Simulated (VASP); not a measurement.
# SrCl2: single-point calculation

SrCl2 (Immm, 3 atoms in the cell), computed with DFT, plane waves, PAW, settings varied from a PBE run (VASP 6.6.1).

The structure was built on a prototype by a generator. The geometry comes from this level: r2SCAN (a point of a series of strains).

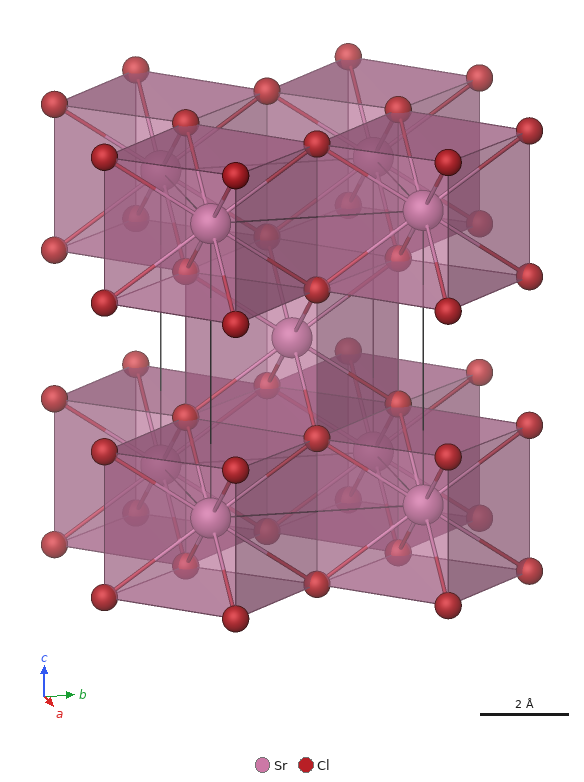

The structure as given in the input (polyhedral view of the cell 2 times as large as that of the calculation, set on its symmetry axes, seen slightly off an axis; polyhedra are completed across the faces of the cell). An atom can appear more than once, as a periodic image.

INCAR
```
SIGMA = 0.020000
EDIFF = 1.00e-07
GGA = PE
PREC = Accurate
IBRION = -1
ISIF = 2
ISMEAR = -1
NBANDS = 19
NSW = 0
LASPH = .TRUE.
LCHARG = .FALSE.
LWAVE = .FALSE.
LREAL = .FALSE.
ENCUT = 800
NELM = 74
```

KPOINTS
```
KPOINTS created by Atomic Simulation Environment
0
Gamma
6 6 6
0 0 0
```

POSCAR
```
Sr Cl
 1.0000000000000000
    -0.0524657713000000    3.4977180852999998    3.4977180852999998
     3.4977180852999998   -0.0524657713000000    3.4977180852999998
     3.4452523140000002    3.4452523140000002    0.0000000000000000
 Sr  Cl
   1   2
Cartesian
 -0.0000000000000000 -0.0000000000000000  0.0000000000000000
  1.7226261569999999  1.7226261569999999  1.7659389896137447
  5.1678784709999990  5.1678784709999990  5.2294971809862529
```

Run on 1 CPU thread, shared host.

Launch command:
```bash
mpirun -np 1 vasp_std
```

OSZICAR
```
N       E                     dE             d eps       ncg     rms          rms(c)
DAV:   1     0.173180200150E+03    0.17318E+03   -0.14376E+04  1748   0.158E+03
DAV:   2    -0.945949239186E+00   -0.17413E+03   -0.16903E+03  2305   0.258E+02
DAV:   3    -0.125884126510E+02   -0.11642E+02   -0.11602E+02  2251   0.647E+01
DAV:   4    -0.130612448965E+02   -0.47283E+00   -0.47211E+00  3063   0.103E+01
DAV:   5    -0.130638791387E+02   -0.26342E-02   -0.26337E-02  2307   0.791E-01    0.127E+01
DAV:   6    -0.127659075968E+02    0.29797E+00   -0.60214E-01  2084   0.434E+00    0.818E+00
DAV:   7    -0.127756790384E+02   -0.97714E-02   -0.36370E-01  2371   0.365E+00    0.212E+00
DAV:   8    -0.127818423564E+02   -0.61633E-02   -0.54194E-02  1981   0.129E+00    0.392E-01
DAV:   9    -0.127829232463E+02   -0.10809E-02   -0.20370E-03  2170   0.270E-01    0.141E-01
DAV:  10    -0.127842256782E+02   -0.13024E-02   -0.90050E-04  1894   0.182E-01    0.328E-02
DAV:  11    -0.127843360959E+02   -0.11042E-03   -0.75141E-05  2243   0.511E-02    0.407E-02
DAV:  12    -0.127843573274E+02   -0.21231E-04   -0.23140E-05  1899   0.254E-02    0.605E-03
DAV:  13    -0.127843583658E+02   -0.10384E-05   -0.12947E-06  2330   0.688E-03    0.410E-03
DAV:  14    -0.127843584186E+02   -0.52794E-07   -0.33133E-07  1828   0.377E-03
   1 F= -.12784358E+02 E0= -.12784358E+02  d E =-.735060E-12
```

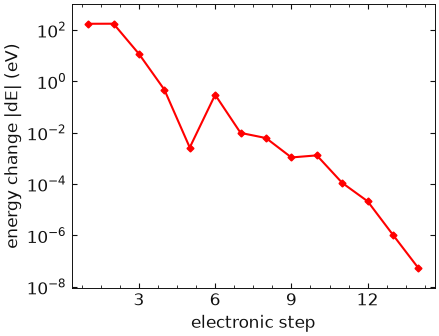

Convergence of the self-consistent field: energy change |dE| against the electronic step. It takes 14 electronic steps. The density is held fixed in the first few steps, and dE rises again when its update begins.

Parts of OUTCAR
```
k-points           NKPTS =     46   k-points in BZ     NKDIM =     46   number of bands    NBANDS=     19

   NELECT =      24.0000    total number of electrons

   dimension x,y,z NGX =    48 NGY =   48 NGZ =   48
   dimension x,y,z NGXF=    96 NGYF=   96 NGZF=   96

  energy-cutoff  :      800.00
  volume of cell :       85.56
      direct lattice vectors                 reciprocal lattice vectors
    -0.052465771  3.497718085  3.497718085    -0.140837776  0.140837776  0.142950343
     3.497718085 -0.052465771  3.497718085     0.140837776 -0.140837776  0.142950343
     3.445252314  3.445252314  0.000000000     0.145127252  0.145127252 -0.142950343

 k-points in reciprocal lattice and weights: KPOINTS created by Atomic Simulation Env
   0.00000000  0.00000000  0.00000000       0.005
   0.16666667  0.00000000  0.00000000       0.019
   0.33333333  0.00000000  0.00000000       0.019
   0.50000000  0.00000000  0.00000000       0.009
   0.16666667  0.16666667  0.00000000       0.009
   0.33333333  0.16666667  0.00000000       0.019
   0.50000000  0.16666667  0.00000000       0.019
  -0.33333333  0.16666667  0.00000000       0.019
  -0.16666667  0.16666667  0.00000000       0.009
   0.33333333  0.33333333  0.00000000       0.009
   0.50000000  0.33333333  0.00000000       0.019
  -0.33333333  0.33333333  0.00000000       0.009
   0.50000000  0.50000000  0.00000000       0.005
  -0.00000000 -0.00000000  0.16666667       0.019
   0.16666667 -0.00000000  0.16666667       0.019
   0.33333333  0.00000000  0.16666667       0.037
   0.50000000  0.00000000  0.16666667       0.037
  -0.33333333 -0.00000000  0.16666667       0.037
  -0.16666667 -0.00000000  0.16666667       0.037
   0.33333333  0.33333333  0.16666667       0.019
   0.50000000  0.33333333  0.16666667       0.037
  -0.33333333  0.33333333  0.16666667       0.037
  -0.16666667  0.33333333  0.16666667       0.019
   0.50000000  0.50000000  0.16666667       0.019
  -0.33333333  0.50000000  0.16666667       0.019
  -0.00000000 -0.00000000  0.33333333       0.019
   0.16666667 -0.00000000  0.33333333       0.037
   0.33333333 -0.00000000  0.33333333       0.019
   0.50000000  0.00000000  0.33333333       0.037
  -0.33333333  0.00000000  0.33333333       0.037
  -0.16666667 -0.00000000  0.33333333       0.037
   0.16666667  0.16666667  0.33333333       0.009
   0.50000000  0.16666667  0.33333333       0.037
  -0.33333333  0.16666667  0.33333333       0.019
   0.50000000  0.50000000  0.33333333       0.019
  -0.33333333  0.50000000  0.33333333       0.037
  -0.16666667  0.50000000  0.33333333       0.019
  -0.33333333 -0.33333333  0.33333333       0.009
  -0.00000000 -0.00000000  0.50000000       0.009
   0.16666667 -0.00000000  0.50000000       0.037
   0.33333333 -0.00000000  0.50000000       0.037
   0.50000000 -0.00000000  0.50000000       0.009
   0.16666667  0.16666667  0.50000000       0.019
   0.33333333  0.16666667  0.50000000       0.019
  -0.33333333  0.16666667  0.50000000       0.019
  -0.16666667  0.16666667  0.50000000       0.019

 E-fermi :   0.5761

 k-point     1 :       0.0000    0.0000    0.0000
  band No.  band energies     occupation
      1     -32.8112      2.00000
      2     -14.8014      2.00000
      3     -14.8010      2.00000
      4     -14.7983      2.00000
      5     -13.1794      2.00000
      6     -12.3441      2.00000
      7      -2.0201      2.00000
      8      -1.9988      2.00000
      9      -1.9708      2.00000
     10      -0.2550      2.00000
     11      -0.2320      2.00000
     12      -0.2115      2.00000
     13       5.4082      0.00000
     14       6.1972      0.00000
     15       6.2054      0.00000
     16       8.9625      0.00000
     17       9.1268      0.00000
     18       9.2913      0.00000
     19       9.3615      0.00000

 k-point     2 :       0.1667    0.0000    0.0000
  band No.  band energies     occupation
      1     -32.8105      2.00000
      2     -14.8818      2.00000
      3     -14.8039      2.00000
      4     -14.8016      2.00000
      5     -13.0402      2.00000
      6     -12.3970      2.00000
      7      -1.9040      2.00000
      8      -1.8748      2.00000
      9      -1.8336      2.00000
     10      -0.5223      2.00000
     11      -0.3936      2.00000
     12      -0.3744      2.00000
     13       5.9909      0.00000
     14       6.3814      0.00000
     15       6.4204      0.00000
     16       8.0490      0.00000
     17       8.7749      0.00000
     18       8.8520      0.00000
     19       9.8376      0.00000

 k-point     3 :       0.3333    0.0000    0.0000
  band No.  band energies     occupation
      1     -32.8091      2.00000
      2     -15.0124      2.00000
      3     -14.8092      2.00000
      4     -14.8081      2.00000
      5     -12.8266      2.00000
      6     -12.4602      2.00000
      7      -1.6385      2.00000
      8      -1.6344      2.00000
      9      -1.4893      2.00000
     10      -1.0319      2.00000
     11      -0.7152      2.00000
     12      -0.7004      2.00000
     13       6.6550      0.00000
     14       6.7535      0.00000
     15       6.9148      0.00000
     16       7.9909      0.00000
     17       8.5995      0.00000
     18       8.6659      0.00000
     19       9.1372      0.00000

 k-point     4 :       0.5000    0.0000    0.0000
  band No.  band energies     occupation
      1     -32.8084      2.00000
      2     -15.0672      2.00000
      3     -14.8119      2.00000
      4     -14.8114      2.00000
      5     -12.7790      2.00000
      6     -12.4389      2.00000
      7      -1.4487      2.00000
      8      -1.4114      2.00000
      9      -1.3762      2.00000
     10      -1.2031      2.00000
     11      -0.9720      2.00000
     12      -0.9110      2.00000
     13       6.7270      0.00000
     14       6.8432      0.00000
     15       7.5258      0.00000
     16       7.9362      0.00000
     17       8.6171      0.00000
     18       8.7147      0.00000
     19       8.7804      0.00000

 k-point     5 :       0.1667    0.1667    0.0000
  band No.  band energies     occupation
      1     -32.8102      2.00000
      2     -14.9029      2.00000
      3     -14.8096      2.00000
      4     -14.8059      2.00000
      5     -12.9828      2.00000
      6     -12.4228      2.00000
      7      -1.9782      2.00000
      8      -1.9266      2.00000
      9      -1.5628      2.00000
     10      -0.9870      2.00000
     11      -0.2448      2.00000
     12      -0.1982      2.00000
     13       6.0414      0.00000
     14       6.4563      0.00000
     15       6.4589      0.00000
     16       8.3585      0.00000
     17       8.4221      0.00000
     18       8.8662      0.00000
     19       9.0036      0.00000

 [... the levels of 40 k-points are left out ...]

 k-point    46 :      -0.1667    0.1667    0.5000
  band No.  band energies     occupation
      1     -32.8073      2.00000
      2     -15.0219      2.00000
      3     -14.9372      2.00000
      4     -14.8257      2.00000
      5     -12.6200      2.00000
      6     -12.4844      2.00000
      7      -2.1815      2.00000
      8      -2.0181      2.00000
      9      -1.2449      2.00000
     10      -1.0098      2.00000
     11      -0.3099      2.00000
     12      -0.2168      2.00000
     13       6.3447      0.00000
     14       7.0933      0.00000
     15       7.4725      0.00000
     16       7.5005      0.00000
     17       8.2774      0.00000
     18       9.2253      0.00000
     19       9.9004      0.00000

  Total        0.4392655      0.4392655      0.4462851      0.1471741      0.0000000      0.0000000
  in kB        8.2252853      8.2252853      8.3567280      2.7558473      0.0000000      0.0000000
  external PRESSURE =       8.2690995 kB  Pullay stress =       0.0000000 kB

 POSITION                                       TOTAL-FORCE (eV/Angst)
 -----------------------------------------------------------------------------------
      0.00000      0.00000      0.00000         0.000000      0.000000     -0.000000
      1.72263      1.72263      1.76594        -0.000000     -0.000000      0.001017
      5.16788      5.16788      5.22950         0.000000      0.000000     -0.001017
 -----------------------------------------------------------------------------------
    total drift:                               -0.000000     -0.000000      0.000000

  FREE ENERGIE OF THE ION-ELECTRON SYSTEM (eV)
  ---------------------------------------------------
  free  energy   TOTEN  =       -12.7843584186 eV

  energy  without entropy=      -12.7843584186  energy(sigma->0) =      -12.78435842
```

Summary

- outcome: converged
- space group (tolerance 0.01 Å): Immm (71)
- electrons treated: 24
- free energy: −12.7844 eV
- Fermi energy: 0.576 eV
- band gap: 5.31 eV
- pressure: 0.83 GPa
- largest force (length of the vector): 0.001 eV/Å
- wall time: 1.8 min
- peak memory: 0.37 GiB

Settings chosen away from the usual ones: ENCUT = 800; NELM = 74.

Hardware: one MPI rank of Intel Xeon Platinum 8488C. The machine was shared with other jobs.
